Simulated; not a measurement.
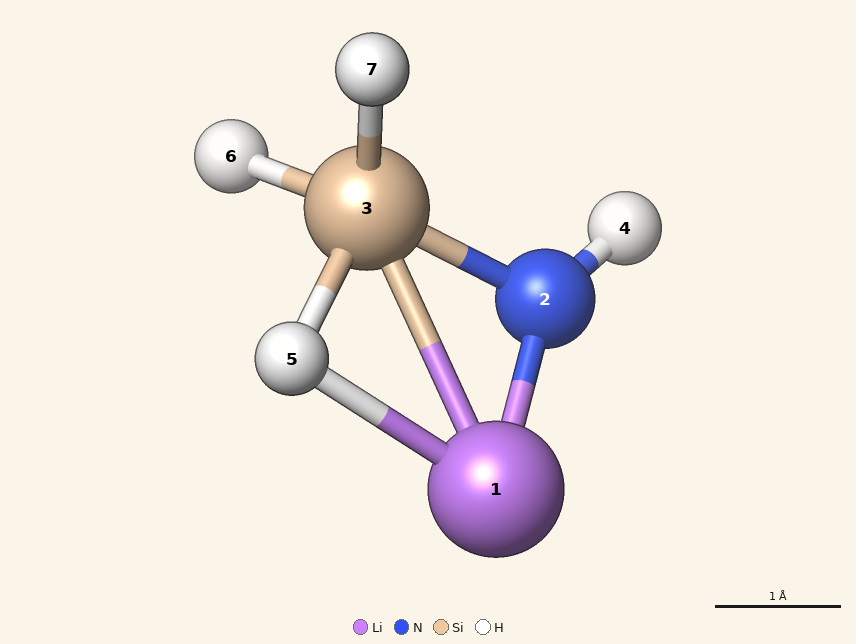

The view is orthographic, and the bar gives the scale. Computed geometry: PBE-D4/def2-SVP optimisation. No frequency run is at hand to confirm it as a minimum.

Write Cartesian coordinates in Å in the frame of the picture: x to the right, y up, z towards the viewer, origin at the mean of the atomic positions.

```xyz
7
H4LiNSi
Li   0.63  -1.86   0.29
N    1.02  -0.33  -0.47
Si  -0.42   0.41   0.09
H    1.66   0.24  -1.03
H   -1.02  -0.81   0.86
H   -1.51   0.82  -0.88
H   -0.37   1.52   1.13
```

Cost: the calculation behind this (7 atoms in its input) took 46 s of wall time on 2 threads of Intel Xeon Platinum 8259CL. The host was shared, so the time is rough. The program was a development build.
